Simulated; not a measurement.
## Run report: SiH$_{4}$, single-point calculation

SiH$_{4}$, computed with B2PLYP/def2-TZVPP, RKS.

The geometry was optimised with PBE0/def2-SVP.

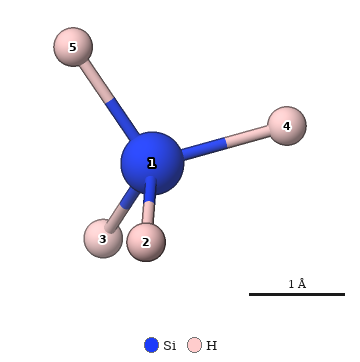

**Figure 1.** The input geometry (ball-and-stick view, seen at a tilt; atoms are numbered from 1 in the order of the input).

### The input
```yaml
crystal:
  periodic: [false, false, false]
  atoms:
    - {symbol: Si, position_ang: [0.000000, 0.000003, -0.000013]}
    - {symbol: H, position_ang: [0.973025, -0.692228, 0.895788]}
    - {symbol: H, position_ang: [-1.338408, 0.045191, 0.659565]}
    - {symbol: H, position_ang: [-0.105673, -0.744357, -1.289662]}
    - {symbol: H, position_ang: [0.471055, 1.391391, -0.265678]}
basis:
  gaussian:
    orbitals: def2-TZVPP
hamiltonian:
  xc: {name: B2PLYP}
correlation:
  frozen_orbitals: {H: 0, Si: 5}
```

Run on 1 thread of Arm Neoverse V2, 112 GiB of memory available, shared host.

Launched with:
```bash
dft run run.yaml --threads 1 --pin off --max-ram 3480MiB --events-out events.jsonl --progress --plain --runs-dir runs
```

### Output
```
Functional definition: B2PLYP
  name "B2PLYP"
  parameter a = 0.53
  parameter c = 0.27
  exchange = (1 - a)*b88_x + a*exact_x
  correlation = (1 - c)*lyp_c + c*(mp2_os + mp2_ss)
537 factors; integrals over basis functions are off by at most 7.1e-4 eV
mean field evaluation 1: about -7937.7139 eV, gradient 6.6e0 eV
mean field evaluation 2: about -7937.7137 eV, gradient 6.6e0 eV
mean field evaluation 4: about -7937.8873 eV, gradient 7.4e-1 eV
mean field evaluation 8: about -7937.8888 eV, gradient 9.1e-4 eV
mean field -7937.88880899 eV, -291.7120332362 hartree, gradient 2.5e-6 eV, S^2 0.000000; 0 other end points of the search recorded, 0 dependent functions left out
5 core orbitals not correlated: weight in the atoms' cores, before any rotation towards them, 1.000 or more for the frozen orbitals, at most 0.000 for the correlated occupied ones
reference -7937.88894232 eV, -291.7120381358 hartree; 4, 4 occupied and 89, 89 virtual orbitals, 537 factors
second order -4.78541532 eV of doubles, -0.00000000 eV of singles
Total energy: -7939.18100445 eV, -291.7595205435 hartree
```

### Summary

```csv
quantity,value
outcome,converged
total energy,−291.759521 hartree
SCF energy,−291.712038 hartree
basis functions,98
SCF solution under orbital rotations,stable
wall time,1.3 s
peak memory,0.11 GiB
```
